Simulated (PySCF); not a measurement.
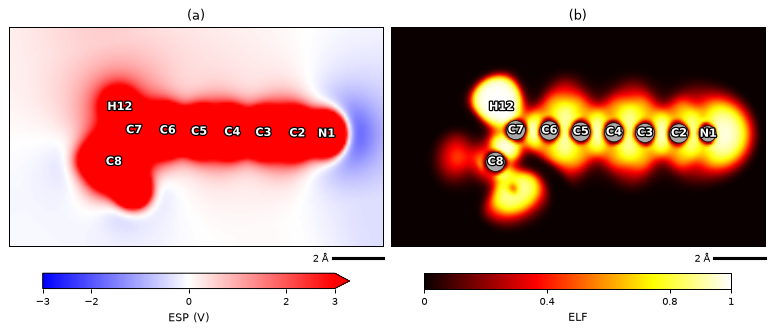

The picture shows: C7HF3N (SMILES N#CC#CC#C[CH]C(F)(F)F) (doublet). (a) electrostatic potential; (b) electron localisation function on the plane of atoms C6, C7 and H12. Grey discs cover the atomic cores in the ELF map.

Geometry: GFN2-xTB.

Computed with UKS B3LYP, pcH-1 on C F H N, non-relativistic, mean-field spin-orbit, GIAO in PySCF.

```yaml
atoms:
  - { symbol: N, position_ang: [-5.6567, 1.1186, 0.1618] }
  - { symbol: C, position_ang: [-4.5439, 0.8122, 0.1376] }
  - { symbol: C, position_ang: [-3.2475, 0.4533, 0.1077] }
  - { symbol: C, position_ang: [-2.0630, 0.1170, 0.0809] }
  - { symbol: C, position_ang: [-0.7946, -0.2369, 0.0503] }
  - { symbol: C, position_ang: [0.3949, -0.5977, 0.0149] }
  - { symbol: C, position_ang: [1.6780, -0.9481, -0.0190] }
  - { symbol: C, position_ang: [2.7723, 0.0651, -0.1095] }
  - { symbol: F, position_ang: [2.3710, 1.3075, 0.1792] }
  - { symbol: F, position_ang: [3.7851, -0.2258, 0.7232] }
  - { symbol: F, position_ang: [3.3103, 0.1131, -1.3458] }
  - { symbol: H, position_ang: [1.9952, -1.9790, -0.0072] }
```

### What do the fields say about this system?

- Atoms in the plane: N, C and H.
- C–N (1.15 Å): the ELF peaks at about 0.85 between the atoms; a short, multiple covalent bond.
- C–C (1.23 Å): the ELF peaks at about 0.85 between the atoms: a short, multiple covalent bond.
- C–H (1.08 Å): the ELF climbs to about 1 towards the hydrogen, as it does in any bond to H; a covalent bond by its length.
- C–C (1.32 Å): the ELF peaks at about 0.95 between the atoms; a short, multiple covalent bond.
- The ELF also peaks beside F9 and N1, away from the bonds: non-bonding electrons, paired or unpaired.
- Outside the dense part of the molecule the potential is most negative (−1.7 V) near N1.

The PySCF run behind this (12 atoms in its input) needed 1.7 min of wall time on one thread of Arm Neoverse V1, with a peak memory of 0.96 GiB. The host was shared with other jobs, which can slow a run.
